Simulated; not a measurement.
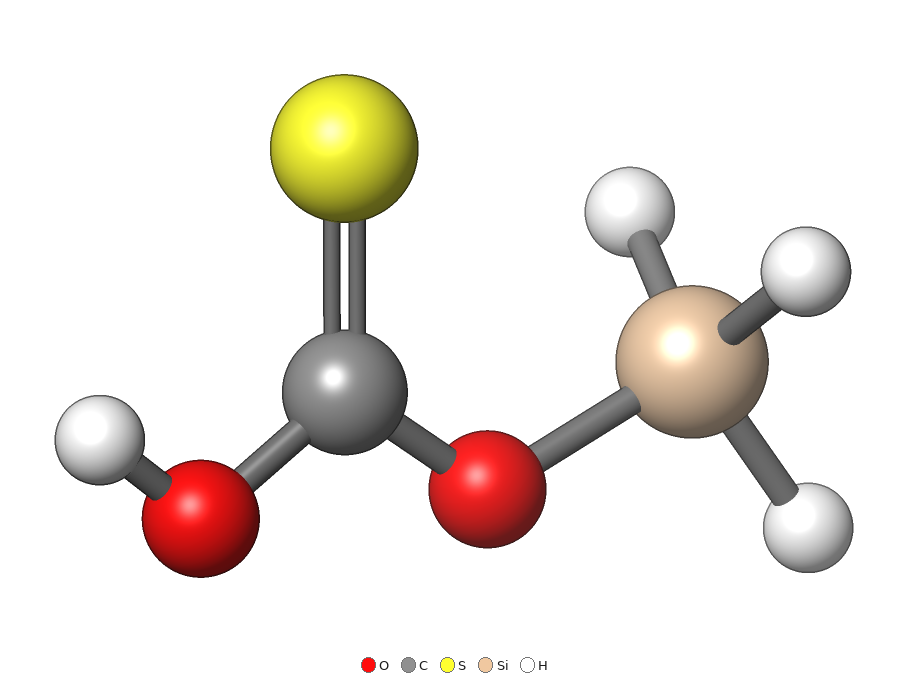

The geometry was computed by an optimisation with PBE0-D4/def2-TZVP. No frequency run is at hand to confirm it as a minimum. Program: an electronic-structure code.

Tabulate HOMO–LUMO gap (eV) at these levels: B3LYP-D4/def2-TZVPP; PBE-D4/def2-TZVPP; PBE0-D4/def2-TZVPP; r2SCAN-D4/def2-TZVPP; ωB97M-V/def2-TZVPP; ωB97X-V/def2-TZVPP.

| level | HOMO–LUMO gap (eV) |
| --- | --- |
| B3LYP-D4/def2-TZVPP | 5.61 |
| PBE-D4/def2-TZVPP | 3.90 |
| PBE0-D4/def2-TZVPP | 6.09 |
| r2SCAN-D4/def2-TZVPP | 4.33 |
| ωB97M-V/def2-TZVPP | 10.47 |
| ωB97X-V/def2-TZVPP | 10.67 |

Cost: 6 timed runs behind this (inputs of 9 atoms) took 2.6 to 12 s of wall time each (median 5.1 s), on 4 threads of Arm Neoverse V1. The hosts were shared, so the times are rough. The program was a development build.
